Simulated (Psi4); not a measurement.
# [B2H4]− (SMILES B[BH2-]): U-r2SCAN/6-311+G(d,p) (ints tolerance 1e-12, sweep point 6)

Aim: the vertical ionisation energy of [B2H4]− at U-r2SCAN/6-311+G** (ints tolerance 1e-12, sweep point 6), from 2 runs. 

The calculation is run with Psi4 1.11.

4 further runs of the same task are left out: 4 set aside as unsound or not needed.

## Step 1: The molecule

[B2H4]− has 6 atoms, charge -1, and is taken as a doublet. SMILES: `B[BH2-]`. The coordinates come from a GFN2-xTB relaxation.

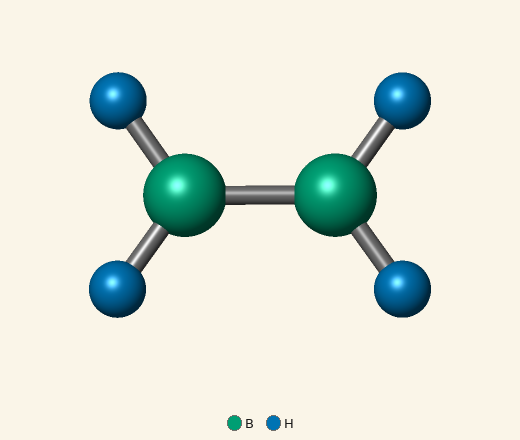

Viewed from a chosen angle; boron teal, hydrogen blue.

## Step 2: The energy at U-r2SCAN/6-311+G(d,p) (ints tolerance 1e-12, sweep point 6)

job.inp reads:

```
memory 1600 MB

molecule system {
  -1 2
  B     -0.32418252    -1.45773473    -0.04781007
  B      0.31996843     1.46208110     0.05164621
  H     -1.09687263    -2.71903243     1.74045666
  H     -0.13211075    -2.80698029    -1.92880566
  H      1.08791533     2.71264516    -1.74873366
  H      0.14530104     2.80902119     1.93324652
  units bohr
  symmetry c1
}

set reference uks
set puream true
set scf_type direct
set dft_radial_points 99
set dft_spherical_points 590
set ints_tolerance 1e-12
set maxiter 150

energy("r2scan/6-311+G**")
```

Launch:

```console
psi4 -n 1 job.inp job.out
```

job.out:

```text
[...]
  Running in c1 symmetry.
[...]
  Nuclear repulsion =   22.376216371706150
[...]
  Multiplicity = 2
[...]
  Nalpha       = 8
  Nbeta        = 7
[...]
    Number of basis functions: 68
[...]
   @DF-UKS iter   1:   -51.67629608874739   -4.26627e-01   9.76421e-03 DIIS/ADIIS
[...]
   @UKS iter  10:   -52.03258101154663   -2.42598e-09   6.49255e-07 DIIS
[...]
   @S^2 Observed:                7.546220829E-01
[...]
    Orbital Energies [Eh]
    ---------------------
    Alpha Occupied:
       1A     -6.369325     2A     -6.368663     3A     -0.282325
       4A     -0.198027     5A     -0.104588     6A     -0.049800
       7A     -0.044966     8A      0.024655
    Alpha Virtual:
       9A      0.165176    10A      0.165922    11A      0.169433
      12A      0.190721    13A      0.197670    14A      0.209479
      15A      0.213045    16A      0.248202    17A      0.261162
      18A      0.306768    19A      0.311819    20A      0.351278
      21A      0.416857    22A      0.430643    23A      0.502867
      24A      0.526481    25A      0.579091    26A      0.593693
[...]
  @UKS Final Energy:   -52.03258101154663
   => Energetics <=
    Nuclear Repulsion Energy =             22.3762163717061497
    One-Electron Energy =                -115.6609294481478969
    Two-Electron Energy =                  50.9703664873744771
    DFT Exchange-Correlation Energy =      -9.7182344224793535
    Empirical Dispersion Energy =           0.0000000000000000
    VV10 Nonlocal Energy =                  0.0000000000000000
    Total Energy =                        -52.0325810115466254
[...]
 Multipole Moments:
 ------------------------------------------------------------------------------------
     Multipole            Electronic (a.u.)      Nuclear  (a.u.)        Total (a.u.)
 ------------------------------------------------------------------------------------
 L = 1.  Multiply by 2.5417464519 to convert [e a0] to [Debye]
 Dipole X            :         -0.0064428            0.0058034           -0.0006394
 Dipole Y            :          0.0069316           -0.0059767            0.0009549
 Dipole Z            :          0.0078718           -0.0052751            0.0025967
 Magnitude           :                                                    0.0028396
[...]
```

It took 20 s on 1 thread of Intel Xeon 6975P-C (Granite Rapids), shared host; peak memory 1 GiB.

## Step 3: Singlet neutral B2H4, same level

b2h4.in reads:

```
memory 1600 mb

molecule m {
  0 1
  B     -0.32418252    -1.45773473    -0.04781007
  B      0.31996843     1.46208110     0.05164621
  H     -1.09687263    -2.71903243     1.74045666
  H     -0.13211075    -2.80698029    -1.92880566
  H      1.08791533     2.71264516    -1.74873366
  H      0.14530104     2.80902119     1.93324652
  units bohr
  symmetry c1
}

set globals {
  puream true
  scf_type direct
  dft_radial_points 99
  dft_spherical_points 590
  ints_tolerance 1e-12
  maxiter 60
}

E, wfn = energy("r2scan/6-311+G**", return_wfn=True)
```

Launch:

```console
psi4 -n 1 b2h4.in b2h4.out
```

b2h4.out:

```text
[...]
  Running in c1 symmetry.
[...]
  Nuclear repulsion =   22.376216371706150
[...]
  Multiplicity = 1
[...]
  Nalpha       = 7
  Nbeta        = 7
[...]
    Number of basis functions: 68
[...]
   @DF-RKS iter   1:   -51.82030033857961   -5.70631e-01   6.20628e-03 DIIS/ADIIS
[...]
   @RKS iter   8:   -51.95753774243718   -4.11678e-09   3.31678e-07 DIIS
[...]
    Orbital Energies [Eh]
    ---------------------
    Doubly Occupied:
       1A     -6.637084     2A     -6.636410     3A     -0.520222
       4A     -0.423475     5A     -0.339258     6A     -0.299314
       7A     -0.272816
[...]
  @RKS Final Energy:   -51.95753774243718
   => Energetics <=
    Nuclear Repulsion Energy =             22.3762163717061497
    One-Electron Energy =                -112.1275601746994539
    Two-Electron Energy =                  47.3124794729185396
    DFT Exchange-Correlation Energy =      -9.5186734123624213
    Empirical Dispersion Energy =           0.0000000000000000
    VV10 Nonlocal Energy =                  0.0000000000000000
    Total Energy =                        -51.9575377424371823
[...]
 Multipole Moments:
 ------------------------------------------------------------------------------------
     Multipole            Electronic (a.u.)      Nuclear  (a.u.)        Total (a.u.)
 ------------------------------------------------------------------------------------
 L = 1.  Multiply by 2.5417464519 to convert [e a0] to [Debye]
 Dipole X            :         -0.0076427            0.0058034           -0.0018392
 Dipole Y            :          0.0075049           -0.0059767            0.0015282
 Dipole Z            :          0.0064605           -0.0052751            0.0011854
 Magnitude           :                                                    0.0026690
[...]
```

Run time: 12 s. Hardware: 1 thread of Intel Xeon 6975P-C (Granite Rapids), shared host; peak memory 1 GiB.

## Step 4: Outcome

Level: U-r2SCAN/6-311+G** (ints tolerance 1e-12, sweep point 6).

```
                                           quantity         value
                      doublet [B2H4]−: total energy  -52.03258 Eh
doublet [B2H4]−: HOMO energy (highest over α and β)       0.67 eV
 doublet [B2H4]−: LUMO energy (lowest over α and β)       2.65 eV
                              doublet [B2H4]−: ⟨S²⟩         0.755
                 singlet neutral B2H4: total energy  -51.95754 Eh
                singlet neutral B2H4: dipole moment        0.01 D
                  singlet neutral B2H4: HOMO energy      -7.42 eV
                  singlet neutral B2H4: LUMO energy      -4.69 eV
                singlet neutral B2H4: HOMO–LUMO gap       2.73 eV
vertical detachment energy (to the singlet neutral)      2.042 eV
```

**Reading.** Removing an electron at fixed nuclei costs 2.04 eV (47 kcal/mol). Only the singlet of the ionised species was computed; a triplet could lie lower. The HOMO (doublet [B2H4]−) lies at positive energy, 0.67 eV, as semi-local functionals often give for anions; only total energies tell whether the electron is bound.
